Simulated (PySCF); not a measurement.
**C$_{4}$H$_{6}$BrGeN: density, localisation and related maps**

Input file:

```
{"job": {"kind": "uv", "xc": "wB97X-D", "basis": "def2-SVPD", "nstates": 8, "ntriplets": 3}, "charge": 0, "multiplicity": 1}
N     -0.077152     2.387346    -1.351522
C     -0.627804     1.461302    -0.962569
C     -1.233110     0.274683    -0.472719
C     -1.083582    -0.036706     0.988210
C     -0.283604    -0.814205    -0.007443
Ge     1.666620    -0.544219    -0.191239
Br     2.418025     0.549940     1.650980
H     -2.148721    -0.006745    -0.980442
H     -0.575112     0.692336     1.607327
H     -1.911839    -0.524891     1.481580
H     -0.611783    -1.829248    -0.201550
H      2.375688    -1.881712    -0.195335
H      2.087985     0.272604    -1.383005
```

Run with:

```sh
OMP_NUM_THREADS=1 python probes_run.py task.json out
```

Geometry: GFN2-xTB.

Computed with wB97X-D/def2-SVPD, SCF density, gas phase in PySCF.

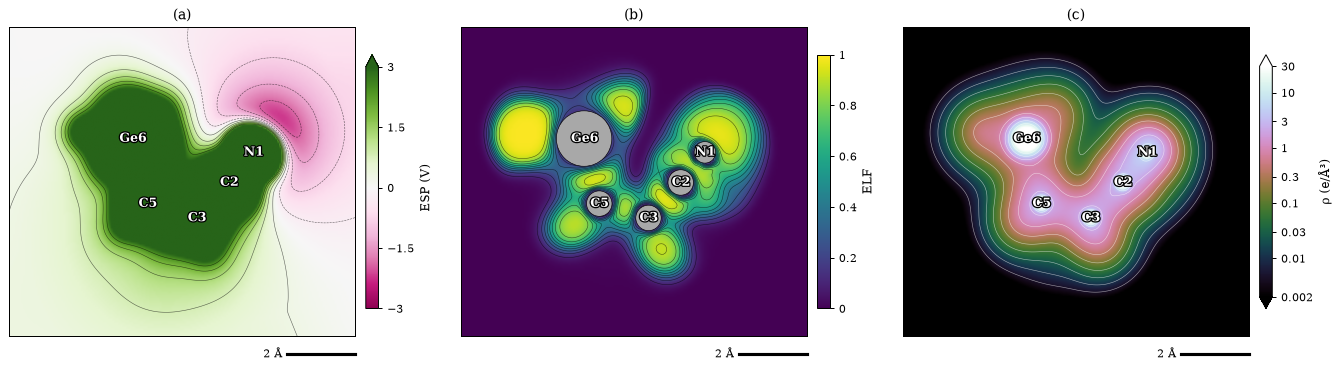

Figure 1. (a) molecular electrostatic potential; (b) electron localisation function; (c) electron density on the plane of atoms C3, C5 and Ge6. Grey discs cover the atomic cores in the ELF map.

Question: Describe what can be read from this map.

Answer: The section cuts through N, C and Ge sites.
C–N (1.15 Å): the density is about 3.6 e/Å³ at the midpoint; the ELF peaks at about 0.85 between the atoms; a multiple bond.
C–C (1.42 Å): ρ at the midpoint is about 1.9 e/Å³; the ELF peaks at about 0.95 between the atoms (a covalent bond).
C–Ge (1.98 Å): ρ is about 0.86 e/Å³ halfway; the ELF peaks at about 0.95 in the valence shell of C, 0.7 Å from its nucleus, and is about 0.70 at the midpoint.
C–C (1.52 Å): ρ is about 1.5 e/Å³ halfway; the ELF peaks at about 0.85 between the atoms, as expected for localised, covalent bonding.
The ELF also peaks beside N1, away from the bonds: lone-pair regions.
In this plane, outside the dense part of the molecule, the potential is most negative (−2.2 V) near N1.

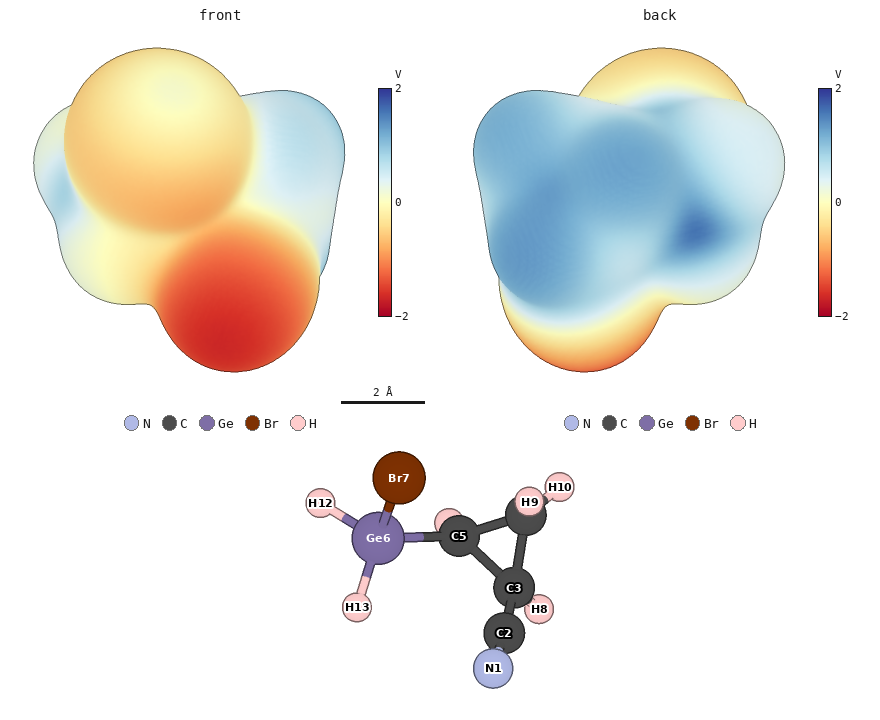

Figure 2. The molecular electrostatic potential painted on the density surface at 0.001 e/bohr³, seen from the front and from behind; the colour scale runs from red (negative) to blue (positive). The bare structure is drawn below in the same view.

Question: Where is the surface potential most negative and most positive?

Answer: The most negative region (about −1.6 V) lies over N1, the most positive (about +1.5 V) over Ge6. N1 is a likely acceptor of a hydrogen bond.

Question: What dipole moment does the calculation give?

Answer: Its dipole moment is 4.84 D.

Cost: the TDDFT wB97X-D/def2-SVPD run behind this (13 atoms in its input) took 85 s of wall time on one thread of Arm Neoverse V2, with a peak memory of 0.98 GiB. The host was shared, so the time is rough.
